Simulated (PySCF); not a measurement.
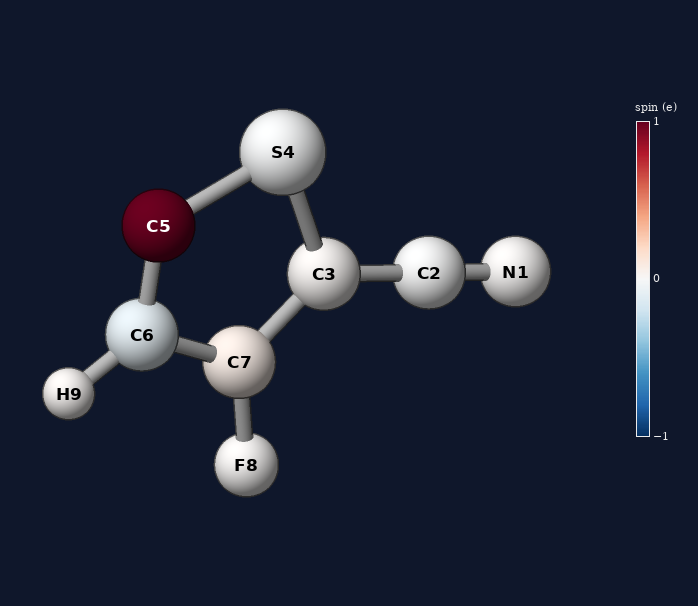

Atoms are coloured by their Mulliken spin populations. Charge 0, doublet. Computed geometry: GFN2-xTB optimisation. No frequency run is at hand to confirm it as a minimum. Method: UKS B3LYP, pcH-1 on C F H N S, non-relativistic (PySCF 2.14.0).

List the Mulliken spin populations.

```json
{"atom": "N1", "value (e)": "0.01"}
{"atom": "C2", "value (e)": "0.00"}
{"atom": "C3", "value (e)": "0.02"}
{"atom": "S4", "value (e)": "−0.01"}
{"atom": "C5", "value (e)": "0.99"}
{"atom": "C6", "value (e)": "−0.09"}
{"atom": "C7", "value (e)": "0.06"}
{"atom": "F8", "value (e)": "0.01"}
{"atom": "H9", "value (e)": "0.02"}
```

Mulliken values depend strongly on the basis set.

Time and hardware: the PySCF run behind this (9 atoms in its input) needed 41 s on one thread of Arm Neoverse V2, with a peak memory of 0.76 GiB. The host was shared with other jobs, which can slow a run.
